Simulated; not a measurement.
# Is the response still linear at 0.25 V/Å? 2H-CrTe2 under F-SiSi-F chair, AA

The dipole of a slab grows in proportion to a weak field along its normal. Does the weak-field slope carry to a strong field?

Set-up. Plane waves with PAW datasets (the program's set soft_2), PBE-D3(BJ); atoms held at their relaxed places, 18 Å of vacuum, dipole correction, cell area 11.64 Å², 18×18 k-points, smearing 0.05 eV. Without field the slab has a gap of 0.20 eV.

| run | field (V/Å) | dipole (e·Å) |
| --- | --- | --- |
| run 1 | −0.03 | −0.09570 |
| run 2 | 0.00 | −0.07454 |
| run 3 | 0.03 | −0.05339 |
| run 4 | 0.25 | ? |

**Question.** What value belongs in the row marked “?”, and how far can the other rows tell?

A least-squares line through the 3 rows shown has slope 0.705167 and intercept −0.074543; no row lies more than 0.00001 e·Å off it. A perfect conductor with that slope would be 180.95 × 0.70517 / 11.64 = 10.96 Å thick. At 0.25 it gives 0.705167 × 0.25 + (−0.074543) = 0.10175 e·Å, beyond the rows fitted. Rounding and scatter of the rows alone allow about ±0.00004 e·Å there.

The run itself gives 0.10164 e·Å: a miss of −0.00011 e·Å. That is under 1 % of the induced dipole, so the response is still linear.

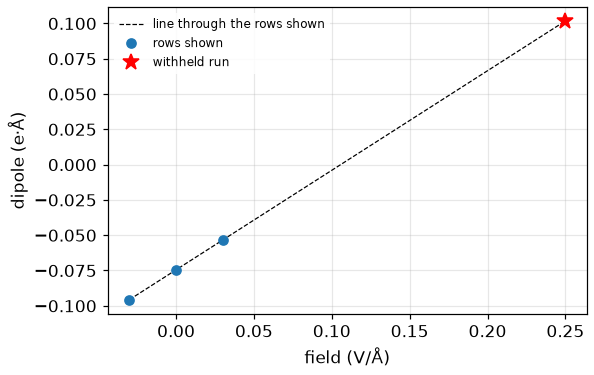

The fit and the withheld run.

**Limits.** Ions are held, so this is the electronic response. Of the series that stay linear within 1 %, this collection keeps about one in seven, and it keeps all that bend. With a small gap or none the response hangs on mesh and smearing, which were not varied here. Spin-orbit coupling is left out, which changes the bands of elements this heavy.

Wall times in the study that this comes from, which may hold more runs than are used here (CrSi2Te2F2, 7 atoms, cutoff 420 eV), all on 4 threads of Intel Xeon Platinum 8375C at 2.90GHz (Ice Lake), shared host:

| run | level | k-mesh | runs | wall time |
| --- | --- | --- | --- | --- |
| cell relaxation | PBE-D3(BJ) | 12×12×1 | 1 | 1.9 min |
| SCF, bands and DOS | PBE-D3(BJ) | 18×18×1 | 2 | 41 to 45 s each |
| SCF and bands | PBE-D3(BJ) | 18×18×1 | 4 | 19 to 24 s each |
| relaxation of atoms | PBE-D3(BJ) | 12×12×1 | 2 | 31 s each |
| SCF and bands | PBE, spin-orbit | 12×12×1 | 2 | 73 to 90 s each |
